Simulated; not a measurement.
## Single-point calculation of GdMg$_{2}$ (part 1 of 2)

System: GdMg$_{2}$ (Fd-3m, 6 atoms in the cell).
Method: DFT PBEsol, scalar-relativistic, plane waves, PAW, spin-polarised.

The structure was built on a prototype by a generator; it need not be a known phase. Figures and captions count atoms from 1; the log counts them from 0 in places.

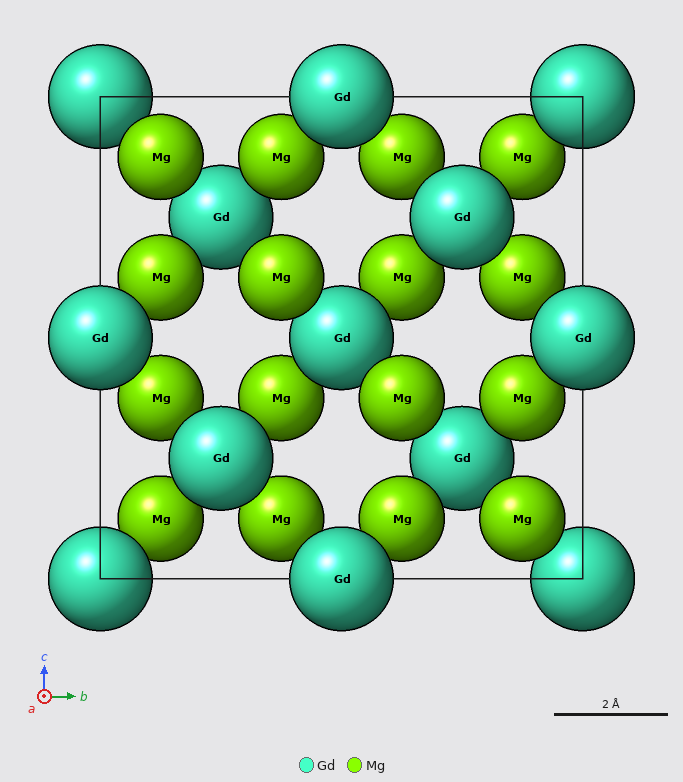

**Figure 1.** The structure as given in the input (spheres-only view of the cell 4 times as large as that of the calculation, set on its symmetry axes, along the a axis). An atom can appear more than once, as a periodic image.

### Results in brief

```csv
quantity,value
outcome,converged
space group (tolerance 0.01 Å),Fd-3m (227)
electrons treated,76
free energy,−26104.5718 eV
Fermi energy,8.119 eV
gap on the k-point mesh,none (metallic)
net moment of the cell,15.42 μB
integrated absolute moment,15.49 μB
pressure,−1.27 GPa
largest force (length of the vector),under 0.001 eV/Å
hardware,"8 threads of Arm Neoverse V1, 24 GiB of memory available, shared host"
wall time,3.2 s (CPU time 20 s)
peak memory,0.63 GiB
```

### Notes

The electronic state found may not be the lowest one.

### Input file
```yaml
crystal:
  lattice:
    - [0.0, 4.30174541, 4.30174541]
    - [4.30174541, 0.0, 4.30174541]
    - [4.30174541, 4.30174541, 0.0]
  atoms:
    - { symbol: Gd, position: [0.75, 0.75, 0.75], spin: 7.0 }
    - { symbol: Gd, position: [0.5, 0.5, 0.5], spin: 7.0 }
    - { symbol: Mg, position: [0.125, 0.125, 0.125] }
    - { symbol: Mg, position: [0.625, 0.125, 0.125] }
    - { symbol: Mg, position: [0.125, 0.625, 0.125] }
    - { symbol: Mg, position: [0.125, 0.125, 0.625] }
basis:
  ecutwfc: 420
kpoints:
  mp_grid: { grid: [4, 4, 4] }
hamiltonian:
  xc: pbesol
scf:
  occupations: { method: gaussian, width: 0.1 }
  lower_state_search: "off"
output:
  forces: true
  stress: true
  eigenvalues: true
  populations: true
  hubbard: { sites: [{ species: Gd, l: f }] }
magnetization:
  spin_polarized: true
```

Launched with:
```bash
dft run input.yaml --threads 8 --pin off --max-ram 14336MiB --backend cpu --events-out ev --progress --plain --runs-dir out
```

### Output
```
Gd: projections on atomic orbitals take those of the free atom [Kr 4d10] 4f7 5s2 5p6 5d1 6s2, of charge +0.00 (hamiltonian.pseudopotentials.projection_atoms); the dataset's partial waves leave at most 2.5e-4 of an orbital's norm unspanned inside its sphere
Engine: dft, aarch64-unknown-linux-gnu
Pseudopotentials: kind: paw
Pseudopotential: Gd, paw, valence charge 18, recommended cutoff 420 eV (normal), Gd.paw
Pseudopotential: Mg, paw, valence charge 10, recommended cutoff 420 eV (normal), Mg.paw
Functional definition: PBEsol
  exchange = pbesol_x
  correlation = pbesol_c
Crystal: 6 atoms, lattice volume = 159.208 Å³
Basis set: ecut = 420 eV, 3119 PW (Γ), exchange–correlation on 90×90×90 points (8 copies of the dense FFT grid, shifted against one another)
Bands: 54, of which v1, the nominal top of the filled ones, is band 38 counted from 1 (37 counted from 0)
Symmetry: 48 space group operations
Space group: Fd-3m (ITA 227), of the structure as read, at distance tolerance 5.4e-5 Å
Magnetic group: BNS 227.128 (UNI 1630), of the structure as read, at distance tolerance 5.4e-5 Å
k-points: 8 of 64
Non-local potential: Gd, projectors of the file, l = 0: 3, l = 1: 2, l = 2: 2, l = 3: 3
Non-local potential: Mg, projectors of the file, l = 0: 3, l = 1: 2, l = 2: 1
PAW form: soft (Blöchl's): semilocal exchange-correlation on the pseudo side does not see the compensation charge
PAW frozen core: Gd, regenerated for the run's functional, and the local potential with it (the file was generated under x = pbe(κ = 0.804, μ = 0.2195149727645171), c = pbe(β = 0.06672455060314922))
PAW frozen core: Mg, regenerated for the run's functional, and the local potential with it (the file was generated under x = pbe(κ = 0.804, μ = 0.2195149727645171), c = pbe(β = 0.06672455060314922))
PAW one-centre angular grid: Gd, 590 points (default); XC on 64 Gauss nodes
PAW one-centre angular grid: Mg, 110 points (default); XC on 64 Gauss nodes
Initial density: superposition of atomic densities (chi_scale 0.1, normalization cell)
Starting moments: Σ|m| = 14 μB on 2 of 6 sites
Initial wavefunctions: pseudopotential atomic-orbital guess
Functional: x = pbesol(κ = 0.804, μ = 0.12345679012345678), c = pbesol(β = 0.046)
iter 1 solved again at ethr=2.83e-3 eV; its pass at ethr=3.10e-3 eV (dr2=2.15e0 eV) is discarded
SCF iter   1: F=—  HF=-26099.814131 eV  |F-HF|=—  |Δ(HF+E_count)|=         —  Δρ=1.90e-1 (↑1.53e-1 ↓1.90e-1)  dr2=2.15e0  dr2_m=4.27e1  M=17.045 μB ∫|m|=17.069 μB  β_m=1.00  ethr=2.83e-3  ⟨swp⟩=1.1  Hψ=4417  notcnv=0
preconditioner: auto → Kerker (q_TF=auto, 2.412 Å⁻¹)  [metal: Δε(μ)=0.069 eV  Ē_g=3.844 eV  σ=0.100 eV  W_gap=0.37  n_scr=26 (ndim 8)  ℏωp=15.6 eV  f_vac=0.000  D(μ)=6.65/eV (n_scr^D=58)]
spin=Collinear: Kerker preconditioning applied to the charge; magnetization (m = ρ↑ − ρ↓) channel mixes plain (no charge-response kernel on spin).
SCF iter   2: F=—  HF=-26092.083869 eV  |F-HF|=—  |Δ(HF+E_count)|=    7.73e0  Δρ=1.00e-1 (↑1.59e-2 ↓1.00e-1)  dr2=1.76e1  dr2_m=3.83e0  M=13.016 μB ∫|m|=13.129 μB  β_m=0.15  ethr=2.83e-3  ⟨swp⟩=2.9  Hψ=1731  notcnv=0  defer=6
Mixer restart at iter 2: flushing history
SCF iter   3: F=—  HF=-26096.533852 eV  |F-HF|=—  |Δ(HF+E_count)|=    4.45e0  Δρ=4.20e-2 (↑9.49e-3 ↓4.20e-2)  dr2=3.57e0  dr2_m=4.31e-1  M=16.698 μB ∫|m|=16.722 μB  β_m=0.36  ethr=2.83e-3  ⟨swp⟩=3.4  Hψ=1798  notcnv=0  defer=33
Mixer restart at iter 3: flushing history
SCF iter   4: F=—  HF=-26097.609112 eV  |F-HF|=—  |Δ(HF+E_count)|=    1.08e0  Δρ=3.19e-2 (↑8.48e-3 ↓3.19e-2)  dr2=2.25e0  dr2_m=2.31e-1  M=16.681 μB ∫|m|=16.707 μB  β_m=0.65  ethr=2.83e-3  ⟨swp⟩=2.1  Hψ=1318  notcnv=0  defer=33
Mixer restart at iter 4: flushing history
SCF iter   5: F=—  HF=-26099.530285 eV  |F-HF|=—  |Δ(HF+E_count)|=    1.92e0  Δρ=1.55e-2 (↑7.91e-3 ↓1.55e-2)  dr2=8.40e-1  dr2_m=2.90e-2  M=16.484 μB ∫|m|=16.519 μB  β_m=1.00  ethr=2.83e-3  ⟨swp⟩=2.2  Hψ=1213  notcnv=0  defer=33
SCF iter   6: F=—  HF=-26101.957951 eV  |F-HF|=—  |Δ(HF+E_count)|=    2.43e0  Δρ=1.70e-2 (↑6.12e-3 ↓1.70e-2)  dr2=3.19e-1  dr2_m=1.71e-1  M=15.593 μB ∫|m|=15.648 μB  β_m=0.30  ethr=1.11e-3  ⟨swp⟩=2.7  Hψ=1469  notcnv=0  defer=25
SCF iter   7: F=—  HF=-26103.922576 eV  |F-HF|=—  |Δ(HF+E_count)|=    1.96e0  Δρ=1.99e-2 (↑1.60e-2 ↓1.99e-2)  dr2=1.99e0  dr2_m=1.40e-2  M=16.332 μB ∫|m|=16.354 μB  β_m=1.00  ethr=4.19e-4  ⟨swp⟩=3.7  Hψ=1695  notcnv=0  defer=35
SCF iter   8: F=—  HF=-26104.242083 eV  |F-HF|=—  |Δ(HF+E_count)|=   3.20e-1  Δρ=1.35e-2 (↑1.23e-2 ↓1.35e-2)  dr2=1.09e0  dr2_m=8.85e-4  M=16.353 μB ∫|m|=16.366 μB  β_m=1.00  ethr=4.19e-4  ⟨swp⟩=2.3  Hψ=1476  notcnv=0  defer=49
SCF iter   9: F=—  HF=-26104.204125 eV  |F-HF|=—  |Δ(HF+E_count)|=   3.80e-2  Δρ=3.85e-3 (↑3.85e-3 ↓3.54e-3)  dr2=1.02e-1  dr2_m=2.57e-4  M=16.222 μB ∫|m|=16.242 μB  β_m=0.30  ethr=4.19e-4  ⟨swp⟩=3.2  Hψ=1569  notcnv=0  defer=58
Mixer restart at iter 9: flushing history
spin-set hold released at iteration 9 (site moments contracting): the magnetisation degrees of freedom join the quasi-Newton model from the next iteration; the mixer history was flushed
SCF iter  10: F=—  HF=-26104.381051 eV  |F-HF|=—  |Δ(HF+E_count)|=   1.77e-1  Δρ=4.67e-3 (↑2.22e-3 ↓4.67e-3)  dr2=9.79e-3  dr2_m=1.59e-2  M=15.942 μB ∫|m|=15.974 μB  β_m=0.50  ethr=1.34e-4  ⟨swp⟩=2.1  Hψ=1280  notcnv=0  defer=56
SCF iter  11: F=—  HF=-26104.638389 eV  |F-HF|=—  |Δ(HF+E_count)|=   2.57e-1  Δρ=9.68e-3 (↑3.65e-3 ↓9.68e-3)  dr2=2.95e-1  dr2_m=1.45e-2  M=16.144 μB ∫|m|=16.168 μB  β_m=0.41  ethr=1.29e-5  ⟨swp⟩=3.0  Hψ=1673  notcnv=0  defer=56
SCF iter  12: F=—  HF=-26104.574706 eV  |F-HF|=—  |Δ(HF+E_count)|=   6.37e-2  Δρ=4.18e-3 (↑4.84e-4 ↓4.18e-3)  dr2=3.94e-2  dr2_m=5.15e-3  M=15.971 μB ∫|m|=16.006 μB  β_m=0.34  ethr=1.29e-5  ⟨swp⟩=2.5  Hψ=1672  notcnv=0  defer=58
SCF iter  13: F=—  HF=-26104.571510 eV  |F-HF|=—  |Δ(HF+E_count)|=   3.20e-3  Δρ=2.60e-3 (↑2.28e-4 ↓2.60e-3)  dr2=1.54e-2  dr2_m=2.17e-3  M=15.922 μB ∫|m|=15.959 μB  β_m=0.37  ethr=1.29e-5  ⟨swp⟩=2.0  Hψ=1034  notcnv=0  defer=58
SCF iter  14: F=—  HF=-26104.569919 eV  |F-HF|=—  |Δ(HF+E_count)|=   1.59e-3  Δρ=3.53e-4 (↑3.53e-4 ↓3.44e-4)  dr2=3.68e-4  dr2_m=1.38e-4  M=15.825 μB ∫|m|=15.868 μB  β_m=0.69  ethr=1.29e-5  ⟨swp⟩=2.0  Hψ=1084  notcnv=0  defer=58
SCF iter  15: F=—  HF=-26104.570611 eV  |F-HF|=—  |Δ(HF+E_count)|=   6.92e-4  Δρ=1.20e-3 (↑4.01e-4 ↓1.20e-3)  dr2=1.58e-3  dr2_m=7.06e-4  M=15.734 μB ∫|m|=15.781 μB  β_m=0.69  ethr=4.84e-7  ⟨swp⟩=2.1  Hψ=1255  notcnv=0  defer=58
SCF iter  16: F=—  HF=-26104.571285 eV  |F-HF|=—  |Δ(HF+E_count)|=   6.74e-4  Δρ=2.55e-4 (↑2.55e-4 ↓2.26e-4)  dr2=1.59e-4  dr2_m=5.46e-5  M=15.613 μB ∫|m|=15.667 μB  β_m=0.84  ethr=4.84e-7  ⟨swp⟩=2.0  Hψ=1472  notcnv=0  defer=58
SCF iter  17: F=—  HF=-26104.571714 eV  |F-HF|=—  |Δ(HF+E_count)|=   4.29e-4  Δρ=1.15e-4 (↑1.15e-4 ↓9.02e-5)  dr2=7.72e-5  dr2_m=8.52e-6  M=15.482 μB ∫|m|=15.543 μB  β_m=0.92  ethr=2.10e-7  ⟨swp⟩=2.3  Hψ=1398  notcnv=0  defer=58
SCF iter  18: F=—  HF=-26104.571820 eV  |F-HF|=—  |Δ(HF+E_count)|=   1.05e-4  Δρ=4.76e-5 (↑4.27e-5 ↓4.76e-5)  dr2=7.62e-6  dr2_m=1.49e-6  M=15.386 μB ∫|m|=15.453 μB  β_m=0.96  ethr=1.02e-7  ⟨swp⟩=2.8  Hψ=1451  notcnv=0  defer=58
SCF iter  19: F=—  HF=-26104.571839 eV  |F-HF|=—  |Δ(HF+E_count)|=   1.96e-5  Δρ=8.07e-5 (↑6.77e-6 ↓8.07e-5)  dr2=1.03e-5  dr2_m=2.48e-6  M=15.418 μB ∫|m|=15.482 μB  β_m=0.96  ethr=1.00e-8  ⟨swp⟩=2.5  Hψ=1389  notcnv=0  defer=58
SCF iter  20: F=—  HF=-26104.571838 eV  |F-HF|=—  |Δ(HF+E_count)|=   9.97e-7  Δρ=1.35e-5 (↑4.55e-6 ↓1.35e-5)  dr2=2.10e-7  dr2_m=8.45e-8  M=15.421 μB ∫|m|=15.485 μB  β_m=0.98  ethr=1.00e-8  ⟨swp⟩=1.6  Hψ=976  notcnv=0  defer=58
SCF iter  21: F=-26104.571839 eV  HF=-26104.571839 eV  |F-HF|=4.33e-10  |Δ(HF+E_count)|=   1.05e-7  Δρ=8.17e-7 (↑8.17e-7 ↓7.16e-7)  dr2=3.08e-9  dr2_m=4.00e-10  M=15.423 μB ∫|m|=15.487 μB  ethr=1.32e-10  ⟨swp⟩=11.8  Hψ=3633  notcnv=0
SCF 1 converged in 21 iterations: F = -26104.571839 eV  dr2 = 3.08e-9
  greatest PAW one-centre occupation: 1.000 electrons in one spin orbital (limit 2), on the Mg atom at site 5 (counted from 0), in its partial waves of l = 0
```

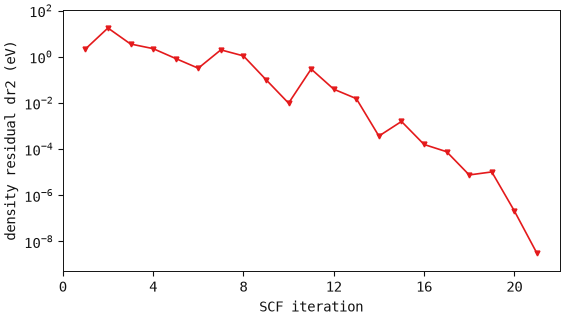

**Figure 2.** Convergence of the self-consistent field: density residual dr2 against the SCF iteration. The residual falls unevenly and jumps up by a factor of two or more 4 times on the way down.
